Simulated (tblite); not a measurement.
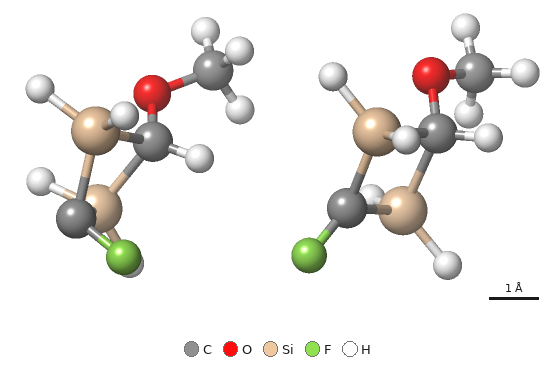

Two geometries of C$_{3}$H$_{8}$FOSi$_{2}$ (multiplicity 2), drawn at one scale. One is the start of a relaxation, the other its converged end. Style: ball-and-stick. Shown from a free direction.

Computed with GFN2-xTB geometry optimisation, gas phase (tblite). 

### Which of the two is the end point?

The right one is the relaxed one. The energy falls by 25.1 kcal/mol in 143 geometry steps. The atom that moves furthest after the best rigid fit is the F atom (1.94 Å). By element the largest moves are F 1.94 Å, H 1.29 Å, O 0.58 Å, Si 0.58 Å, C 0.41 Å. Among the contacts that change: Si–Si 2.561 → 2.888 Å, C–Si 1.864 → 1.934 Å, C–Si 1.883 → 1.946 Å, C–O 1.373 → 1.426 Å. Among the angles between lasting bonds that change: Si–C–F 106.8° → 128.8°, F–C–Si 111.6° → 129.3°, Si–C–Si 86.3° → 99.9°. Among other motions, torsion angles change about C–O by about 55°.

The GFN2-xTB geometry optimisation behind this (15 atoms in its input) took 0.83 s of wall time on one thread of Arm Neoverse V2, with a peak memory of 0.18 GiB. The host was shared with other jobs.
